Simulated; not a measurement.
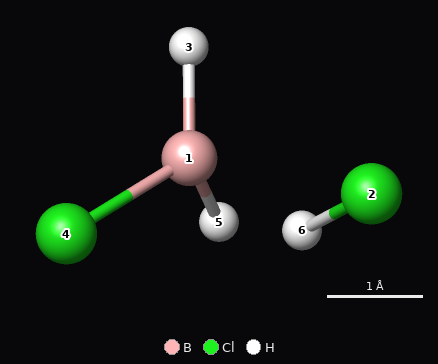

*The starting structure (ball-and-stick view, seen at a tilt; atoms are numbered from 1 in the order of the input).*

# Run report: BH$_{3}$Cl$_{2}$, molecular dynamics (part 1 of 3)

System: BH$_{3}$Cl$_{2}$.
Method: RKS B3LYP-D4/def2-SVP.

It belongs to a series of runs on one base structure; here: dynamics from the highest image of the converged band. Figures and captions count atoms from 1; the log counts them from 0 in places.

Output:
```
Engine: dft, aarch64-unknown-linux-gnu
Functional definition: B3LYP
  parameter a0 = 0.2
  parameter ax = 0.72
  parameter ac = 0.81
  exchange = (1 - a0 - ax)*slater_x + ax*b88_x + a0*exact_x
  correlation = (1 - ac)*vwn_rpa_c + ac*lyp_c
672 factors; integrals over basis functions are off by at most 3.5e-4 eV
mean field evaluation 1: about -25762.1958 eV, gradient 1.4e1 eV
mean field evaluation 2: about -25762.2603 eV, gradient 1.4e1 eV
mean field evaluation 4: about -25762.8678 eV, gradient 5.5e-1 eV
mean field evaluation 8: about -25762.8908 eV, gradient 2.5e-2 eV
mean field -25762.89080447 eV, -946.7687743495 hartree, gradient 7.6e-5 eV, S^2 0.000000; 0 other end points of the search recorded, 0 dependent functions left out
the calculation of the forces begins
reference -25762.89100159 eV, -946.7687815938 hartree; 21, 21 occupied and 44, 44 virtual orbitals, 672 factors
md step     0: t =     0.00 fs  T =   300.0 K  F+E_penalty+E_count = -25763.07393379 eV  E_kin = 0.155112 eV  conserved = -25762.91882179 eV  (24 SCF iters)
these checks for a lower state are left out or cut short: starts, cluster_reference, orbital_swaps, neighbouring_geometries, increment
672 factors; integrals over basis functions are off by at most 3.5e-4 eV
mean field evaluation 16: about -25762.8655 eV, gradient 5.8e-1 eV
mean field -25762.88919272 eV, -946.7687151191 hartree, gradient 2.5e-5 eV, S^2 0.000000; 0 other end points of the search recorded, 0 dependent functions left out
the calculation of the forces begins
reference -25762.88938978 eV, -946.7687223608 hartree; 21, 21 occupied and 44, 44 virtual orbitals, 672 factors
md step     1: t =     0.50 fs  T =   296.3 K  F+E_penalty+E_count = -25763.07205229 eV  E_kin = 0.153219 eV  conserved = -25762.91883298 eV  (30 SCF iters, 3 dispersion substeps)
[... from here on the SCF iterations and repeated set-up lines of each step are left out, up to the last step ...]
md step     2: t =     1.00 fs  T =   285.3 K  F+E_penalty+E_count = -25763.06634586 eV  E_kin = 0.147525 eV  conserved = -25762.91882132 eV  (30 SCF iters, 3 dispersion substeps)
md step     3: t =     1.50 fs  T =   267.4 K  F+E_penalty+E_count = -25763.05701862 eV  E_kin = 0.138233 eV  conserved = -25762.91878590 eV  (30 SCF iters, 3 dispersion substeps)
md step     4: t =     2.00 fs  T =   243.6 K  F+E_penalty+E_count = -25763.04468655 eV  E_kin = 0.125958 eV  conserved = -25762.91872868 eV  (23 SCF iters, 3 dispersion substeps)
md step     5: t =     2.50 fs  T =   216.0 K  F+E_penalty+E_count = -25763.03032975 eV  E_kin = 0.111676 eV  conserved = -25762.91865407 eV  (23 SCF iters, 3 dispersion substeps)
md step     6: t =     3.00 fs  T =   186.9 K  F+E_penalty+E_count = -25763.01520284 eV  E_kin = 0.096634 eV  conserved = -25762.91856873 eV  (23 SCF iters, 3 dispersion substeps)
md step     7: t =     3.50 fs  T =   159.0 K  F+E_penalty+E_count = -25763.00071279 eV  E_kin = 0.082230 eV  conserved = -25762.91848276 eV  (23 SCF iters, 3 dispersion substeps)
md step     8: t =     4.00 fs  T =   135.1 K  F+E_penalty+E_count = -25762.98826018 eV  E_kin = 0.069853 eV  conserved = -25762.91840726 eV  (23 SCF iters, 3 dispersion substeps)
md step     9: t =     4.50 fs  T =   117.4 K  F+E_penalty+E_count = -25762.97906082 eV  E_kin = 0.060707 eV  conserved = -25762.91835368 eV  (23 SCF iters, 3 dispersion substeps)
md step    10: t =     5.00 fs  T =   107.6 K  F+E_penalty+E_count = -25762.97396877 eV  E_kin = 0.055638 eV  conserved = -25762.91833118 eV  (23 SCF iters, 3 dispersion substeps)
md step    11: t =     5.50 fs  T =   106.4 K  F+E_penalty+E_count = -25762.97333803 eV  E_kin = 0.054994 eV  conserved = -25762.91834415 eV  (23 SCF iters, 3 dispersion substeps)
md step    12: t =     6.00 fs  T =   113.3 K  F+E_penalty+E_count = -25762.97696024 eV  E_kin = 0.058570 eV  conserved = -25762.91839040 eV  (23 SCF iters, 3 dispersion substeps)
md step    13: t =     6.50 fs  T =   127.0 K  F+E_penalty+E_count = -25762.98410328 eV  E_kin = 0.065642 eV  conserved = -25762.91846107 eV  (30 SCF iters, 3 dispersion substeps)
md step    14: t =     7.00 fs  T =   145.3 K  F+E_penalty+E_count = -25762.99365125 eV  E_kin = 0.075109 eV  conserved = -25762.91854248 eV  (30 SCF iters, 3 dispersion substeps)
md step    15: t =     7.50 fs  T =   165.7 K  F+E_penalty+E_count = -25763.00431685 eV  E_kin = 0.085697 eV  conserved = -25762.91861937 eV  (30 SCF iters, 3 dispersion substeps)
md step    16: t =     8.00 fs  T =   186.1 K  F+E_penalty+E_count = -25763.01487633 eV  E_kin = 0.096198 eV  conserved = -25762.91867854 eV  (30 SCF iters, 3 dispersion substeps)
md step    17: t =     8.50 fs  T =   204.4 K  F+E_penalty+E_count = -25763.02437159 eV  E_kin = 0.105659 eV  conserved = -25762.91871228 eV  (30 SCF iters, 3 dispersion substeps)
md step    18: t =     9.00 fs  T =   219.5 K  F+E_penalty+E_count = -25763.03223462 eV  E_kin = 0.113516 eV  conserved = -25762.91871863 eV  (24 SCF iters, 3 dispersion substeps)
md step    19: t =     9.50 fs  T =   231.4 K  F+E_penalty+E_count = -25763.03832010 eV  E_kin = 0.119619 eV  conserved = -25762.91870127 eV  (30 SCF iters, 3 dispersion substeps)
md step    20: t =    10.00 fs  T =   240.2 K  F+E_penalty+E_count = -25763.04285635 eV  E_kin = 0.124189 eV  conserved = -25762.91866717 eV  (29 SCF iters, 3 dispersion substeps)
md step    21: t =    10.50 fs  T =   247.0 K  F+E_penalty+E_count = -25763.04635113 eV  E_kin = 0.127727 eV  conserved = -25762.91862435 eV  (29 SCF iters, 3 dispersion substeps)
md step    22: t =    11.00 fs  T =   253.2 K  F+E_penalty+E_count = -25763.04949419 eV  E_kin = 0.130914 eV  conserved = -25762.91858033 eV  (29 SCF iters, 3 dispersion substeps)
md step    23: t =    11.50 fs  T =   260.2 K  F+E_penalty+E_count = -25763.05305949 eV  E_kin = 0.134518 eV  conserved = -25762.91854181 eV  (29 SCF iters, 3 dispersion substeps)
md step    24: t =    12.00 fs  T =   269.1 K  F+E_penalty+E_count = -25763.05766059 eV  E_kin = 0.139146 eV  conserved = -25762.91851500 eV  (29 SCF iters, 3 dispersion substeps)
md step    25: t =    12.50 fs  T =   280.2 K  F+E_penalty+E_count = -25763.06338710 eV  E_kin = 0.144892 eV  conserved = -25762.91849481 eV  (29 SCF iters, 3 dispersion substeps)
md step    26: t =    13.00 fs  T =   293.4 K  F+E_penalty+E_count = -25763.07017906 eV  E_kin = 0.151704 eV  conserved = -25762.91847456 eV  (29 SCF iters, 3 dispersion substeps)
md step    27: t =    13.50 fs  T =   309.2 K  F+E_penalty+E_count = -25763.07832540 eV  E_kin = 0.159867 eV  conserved = -25762.91845806 eV  (29 SCF iters, 3 dispersion substeps)
md step    28: t =    14.00 fs  T =   328.3 K  F+E_penalty+E_count = -25763.08816842 eV  E_kin = 0.169722 eV  conserved = -25762.91844647 eV  (29 SCF iters, 3 dispersion substeps)
md step    29: t =    14.50 fs  T =   351.0 K  F+E_penalty+E_count = -25763.09991172 eV  E_kin = 0.181473 eV  conserved = -25762.91843857 eV  (29 SCF iters, 3 dispersion substeps)
md step    30: t =    15.00 fs  T =   377.6 K  F+E_penalty+E_count = -25763.11365361 eV  E_kin = 0.195220 eV  conserved = -25762.91843375 eV  (29 SCF iters, 3 dispersion substeps)
md step    31: t =    15.50 fs  T =   408.1 K  F+E_penalty+E_count = -25763.12943188 eV  E_kin = 0.211000 eV  conserved = -25762.91843154 eV  (29 SCF iters, 3 dispersion substeps)
md step    32: t =    16.00 fs  T =   442.5 K  F+E_penalty+E_count = -25763.14724641 eV  E_kin = 0.228815 eV  conserved = -25762.91843165 eV  (29 SCF iters, 3 dispersion substeps)
md step    33: t =    16.50 fs  T =   480.9 K  F+E_penalty+E_count = -25763.16706889 eV  E_kin = 0.248635 eV  conserved = -25762.91843392 eV  (29 SCF iters, 3 dispersion substeps)
md step    34: t =    17.00 fs  T =   523.0 K  F+E_penalty+E_count = -25763.18884833 eV  E_kin = 0.270410 eV  conserved = -25762.91843795 eV  (29 SCF iters, 3 dispersion substeps)
md step    35: t =    17.50 fs  T =   568.8 K  F+E_penalty+E_count = -25763.21251681 eV  E_kin = 0.294074 eV  conserved = -25762.91844320 eV  (26 SCF iters, 3 dispersion substeps)
md step    36: t =    18.00 fs  T =   618.0 K  F+E_penalty+E_count = -25763.23799648 eV  E_kin = 0.319548 eV  conserved = -25762.91844895 eV  (29 SCF iters, 3 dispersion substeps)
md step    37: t =    18.50 fs  T =   670.7 K  F+E_penalty+E_count = -25763.26520861 eV  E_kin = 0.346754 eV  conserved = -25762.91845441 eV  (29 SCF iters, 3 dispersion substeps)
md step    38: t =    19.00 fs  T =   726.5 K  F+E_penalty+E_count = -25763.29408261 eV  E_kin = 0.375623 eV  conserved = -25762.91845919 eV  (29 SCF iters, 3 dispersion substeps)
md step    39: t =    19.50 fs  T =   785.4 K  F+E_penalty+E_count = -25763.32456129 eV  E_kin = 0.406098 eV  conserved = -25762.91846346 eV  (29 SCF iters, 3 dispersion substeps)
md step    40: t =    20.00 fs  T =   847.4 K  F+E_penalty+E_count = -25763.35660010 eV  E_kin = 0.438133 eV  conserved = -25762.91846735 eV  (29 SCF iters, 3 dispersion substeps)
md step    41: t =    20.50 fs  T =   912.3 K  F+E_penalty+E_count = -25763.39016429 eV  E_kin = 0.471693 eV  conserved = -25762.91847112 eV  (29 SCF iters, 3 dispersion substeps)
md step    42: t =    21.00 fs  T =   980.1 K  F+E_penalty+E_count = -25763.42522567 eV  E_kin = 0.506751 eV  conserved = -25762.91847483 eV  (29 SCF iters, 3 dispersion substeps)
md step    43: t =    21.50 fs  T =  1050.8 K  F+E_penalty+E_count = -25763.46175993 eV  E_kin = 0.543281 eV  conserved = -25762.91847873 eV  (28 SCF iters, 3 dispersion substeps)
md step    44: t =    22.00 fs  T =  1124.2 K  F+E_penalty+E_count = -25763.49974132 eV  E_kin = 0.581258 eV  conserved = -25762.91848378 eV  (28 SCF iters, 3 dispersion substeps)
md step    45: t =    22.50 fs  T =  1200.4 K  F+E_penalty+E_count = -25763.53913249 eV  E_kin = 0.620642 eV  conserved = -25762.91849032 eV  (28 SCF iters, 3 dispersion substeps)
md step    46: t =    23.00 fs  T =  1279.2 K  F+E_penalty+E_count = -25763.57987571 eV  E_kin = 0.661376 eV  conserved = -25762.91849922 eV  (28 SCF iters, 3 dispersion substeps)
md step    47: t =    23.50 fs  T =  1360.4 K  F+E_penalty+E_count = -25763.62188264 eV  E_kin = 0.703372 eV  conserved = -25762.91851036 eV  (28 SCF iters, 3 dispersion substeps)
md step    48: t =    24.00 fs  T =  1443.8 K  F+E_penalty+E_count = -25763.66502844 eV  E_kin = 0.746504 eV  conserved = -25762.91852470 eV  (28 SCF iters, 3 dispersion substeps)
md step    49: t =    24.50 fs  T =  1529.1 K  F+E_penalty+E_count = -25763.70914216 eV  E_kin = 0.790600 eV  conserved = -25762.91854248 eV  (27 SCF iters, 3 dispersion substeps)
md step    50: t =    25.00 fs  T =  1615.8 K  F+E_penalty+E_count = -25763.75400126 eV  E_kin = 0.835437 eV  conserved = -25762.91856393 eV  (27 SCF iters, 3 dispersion substeps)
md step    51: t =    25.50 fs  T =  1703.4 K  F+E_penalty+E_count = -25763.79932775 eV  E_kin = 0.880738 eV  conserved = -25762.91858944 eV  (27 SCF iters, 3 dispersion substeps)
md step    52: t =    26.00 fs  T =  1791.3 K  F+E_penalty+E_count = -25763.84478622 eV  E_kin = 0.926167 eV  conserved = -25762.91861933 eV  (28 SCF iters, 3 dispersion substeps)
md step    53: t =    26.50 fs  T =  1878.6 K  F+E_penalty+E_count = -25763.88998244 eV  E_kin = 0.971328 eV  conserved = -25762.91865421 eV  (27 SCF iters, 3 dispersion substeps)
md step    54: t =    27.00 fs  T =  1964.6 K  F+E_penalty+E_count = -25763.93445930 eV  E_kin = 1.015764 eV  conserved = -25762.91869487 eV  (25 SCF iters, 3 dispersion substeps)
md step    55: t =    27.50 fs  T =  2048.1 K  F+E_penalty+E_count = -25763.97769010 eV  E_kin = 1.058948 eV  conserved = -25762.91874183 eV  (27 SCF iters, 3 dispersion substeps)
md step    56: t =    28.00 fs  T =  2128.0 K  F+E_penalty+E_count = -25764.01907248 eV  E_kin = 1.100278 eV  conserved = -25762.91879453 eV  (28 SCF iters, 3 dispersion substeps)
md step    57: t =    28.50 fs  T =  2203.1 K  F+E_penalty+E_count = -25764.05793121 eV  E_kin = 1.139079 eV  conserved = -25762.91885249 eV  (28 SCF iters, 3 dispersion substeps)
md step    58: t =    29.00 fs  T =  2271.8 K  F+E_penalty+E_count = -25764.09352973 eV  E_kin = 1.174616 eV  conserved = -25762.91891366 eV  (28 SCF iters, 3 dispersion substeps)
md step    59: t =    29.50 fs  T =  2332.7 K  F+E_penalty+E_count = -25764.12509683 eV  E_kin = 1.206121 eV  conserved = -25762.91897594 eV  (29 SCF iters, 3 dispersion substeps)
md step    60: t =    30.00 fs  T =  2384.4 K  F+E_penalty+E_count = -25764.15185970 eV  E_kin = 1.232823 eV  conserved = -25762.91903639 eV  (29 SCF iters, 3 dispersion substeps)
md step    61: t =    30.50 fs  T =  2425.3 K  F+E_penalty+E_count = -25764.17308475 eV  E_kin = 1.253993 eV  conserved = -25762.91909213 eV  (29 SCF iters, 3 dispersion substeps)
md step    62: t =    31.00 fs  T =  2454.3 K  F+E_penalty+E_count = -25764.18812063 eV  E_kin = 1.268981 eV  conserved = -25762.91913969 eV  (29 SCF iters, 3 dispersion substeps)
md step    63: t =    31.50 fs  T =  2470.4 K  F+E_penalty+E_count = -25764.19644616 eV  E_kin = 1.277271 eV  conserved = -25762.91917549 eV  (29 SCF iters, 3 dispersion substeps)
md step    64: t =    32.00 fs  T =  2472.8 K  F+E_penalty+E_count = -25764.19772394 eV  E_kin = 1.278529 eV  conserved = -25762.91919512 eV  (29 SCF iters, 3 dispersion substeps)
md step    65: t =    32.50 fs  T =  2461.4 K  F+E_penalty+E_count = -25764.19185720 eV  E_kin = 1.272662 eV  conserved = -25762.91919485 eV  (29 SCF iters, 3 dispersion substeps)
md step    66: t =    33.00 fs  T =  2436.7 K  F+E_penalty+E_count = -25764.17904006 eV  E_kin = 1.259868 eV  conserved = -25762.91917220 eV  (29 SCF iters, 3 dispersion substeps)
md step    67: t =    33.50 fs  T =  2399.6 K  F+E_penalty+E_count = -25764.15979345 eV  E_kin = 1.240667 eV  conserved = -25762.91912674 eV  (29 SCF iters, 3 dispersion substeps)
md step    68: t =    34.00 fs  T =  2351.7 K  F+E_penalty+E_count = -25764.13497316 eV  E_kin = 1.215914 eV  conserved = -25762.91905922 eV  (29 SCF iters, 3 dispersion substeps)
md step    69: t =    34.50 fs  T =  2295.3 K  F+E_penalty+E_count = -25764.10575553 eV  E_kin = 1.186784 eV  conserved = -25762.91897186 eV  (29 SCF iters, 3 dispersion substeps)
md step    70: t =    35.00 fs  T =  2233.3 K  F+E_penalty+E_count = -25764.07359731 eV  E_kin = 1.154723 eV  conserved = -25762.91887407 eV  (28 SCF iters, 3 dispersion substeps)
md step    71: t =    35.50 fs  T =  2168.8 K  F+E_penalty+E_count = -25764.04012923 eV  E_kin = 1.121360 eV  conserved = -25762.91876935 eV  (29 SCF iters, 3 dispersion substeps)
md step    72: t =    36.00 fs  T =  2105.0 K  F+E_penalty+E_count = -25764.00705460 eV  E_kin = 1.088389 eV  conserved = -25762.91866577 eV  (25 SCF iters, 3 dispersion substeps)
md step    73: t =    36.50 fs  T =  2045.2 K  F+E_penalty+E_count = -25763.97604390 eV  E_kin = 1.057475 eV  conserved = -25762.91856880 eV  (29 SCF iters, 3 dispersion substeps)
md step    74: t =    37.00 fs  T =  1992.4 K  F+E_penalty+E_count = -25763.94863881 eV  E_kin = 1.030151 eV  conserved = -25762.91848757 eV  (29 SCF iters, 3 dispersion substeps)
md step    75: t =    37.50 fs  T =  1949.0 K  F+E_penalty+E_count = -25763.92612928 eV  E_kin = 1.007701 eV  conserved = -25762.91842820 eV  (29 SCF iters, 3 dispersion substeps)
md step    76: t =    38.00 fs  T =  1916.8 K  F+E_penalty+E_count = -25763.90945709 eV  E_kin = 0.991062 eV  conserved = -25762.91839491 eV  (29 SCF iters, 3 dispersion substeps)
md step    77: t =    38.50 fs  T =  1896.9 K  F+E_penalty+E_count = -25763.89915781 eV  E_kin = 0.980771 eV  conserved = -25762.91838681 eV  (29 SCF iters, 3 dispersion substeps)
md step    78: t =    39.00 fs  T =  1889.5 K  F+E_penalty+E_count = -25763.89536127 eV  E_kin = 0.976960 eV  conserved = -25762.91840134 eV  (29 SCF iters, 3 dispersion substeps)
md step    79: t =    39.50 fs  T =  1894.2 K  F+E_penalty+E_count = -25763.89782771 eV  E_kin = 0.979393 eV  conserved = -25762.91843466 eV  (29 SCF iters, 3 dispersion substeps)
md step    80: t =    40.00 fs  T =  1910.0 K  F+E_penalty+E_count = -25763.90600771 eV  E_kin = 0.987526 eV  conserved = -25762.91848132 eV  (28 SCF iters, 3 dispersion substeps)
md step    81: t =    40.50 fs  T =  1935.2 K  F+E_penalty+E_count = -25763.91912569 eV  E_kin = 1.000589 eV  conserved = -25762.91853681 eV  (28 SCF iters, 3 dispersion substeps)
md step    82: t =    41.00 fs  T =  1968.3 K  F+E_penalty+E_count = -25763.93626259 eV  E_kin = 1.017667 eV  conserved = -25762.91859526 eV  (28 SCF iters, 3 dispersion substeps)
md step    83: t =    41.50 fs  T =  2007.2 K  F+E_penalty+E_count = -25763.95644906 eV  E_kin = 1.037799 eV  conserved = -25762.91864979 eV  (28 SCF iters, 3 dispersion substeps)
md step    84: t =    42.00 fs  T =  2050.3 K  F+E_penalty+E_count = -25763.97876064 eV  E_kin = 1.060064 eV  conserved = -25762.91869632 eV  (28 SCF iters, 3 dispersion substeps)
md step    85: t =    42.50 fs  T =  2095.9 K  F+E_penalty+E_count = -25764.00238301 eV  E_kin = 1.083650 eV  conserved = -25762.91873341 eV  (28 SCF iters, 3 dispersion substeps)
md step    86: t =    43.00 fs  T =  2142.7 K  F+E_penalty+E_count = -25764.02664458 eV  E_kin = 1.107885 eV  conserved = -25762.91875970 eV  (28 SCF iters, 3 dispersion substeps)
md step    87: t =    43.50 fs  T =  2189.9 K  F+E_penalty+E_count = -25764.05102827 eV  E_kin = 1.132251 eV  conserved = -25762.91877730 eV  (28 SCF iters, 3 dispersion substeps)
md step    88: t =    44.00 fs  T =  2236.5 K  F+E_penalty+E_count = -25764.07515587 eV  E_kin = 1.156368 eV  conserved = -25762.91878763 eV  (28 SCF iters, 3 dispersion substeps)
md step    89: t =    44.50 fs  T =  2282.2 K  F+E_penalty+E_count = -25764.09876903 eV  E_kin = 1.179978 eV  conserved = -25762.91879139 eV  (28 SCF iters, 3 dispersion substeps)
md step    90: t =    45.00 fs  T =  2326.6 K  F+E_penalty+E_count = -25764.12171014 eV  E_kin = 1.202920 eV  conserved = -25762.91879050 eV  (25 SCF iters, 3 dispersion substeps)
md step    91: t =    45.50 fs  T =  2369.5 K  F+E_penalty+E_count = -25764.14389488 eV  E_kin = 1.225108 eV  conserved = -25762.91878672 eV  (28 SCF iters, 3 dispersion substeps)
md step    92: t =    46.00 fs  T =  2410.8 K  F+E_penalty+E_count = -25764.16527772 eV  E_kin = 1.246494 eV  conserved = -25762.91878326 eV  (28 SCF iters, 3 dispersion substeps)
```

Cost: the B3LYP-D4/def2-SVP dynamics run behind this (6 atoms in its input) took 5.6 min of wall time on one thread of Arm Neoverse V1, with a peak memory of 0.11 GiB. Launch command: `dft run input.yaml --threads 1 --pin off --max-ram 2048MiB --backend cpu --events-out ev --progress --plain --runs-dir out`. The host was shared, and the program was a development build.
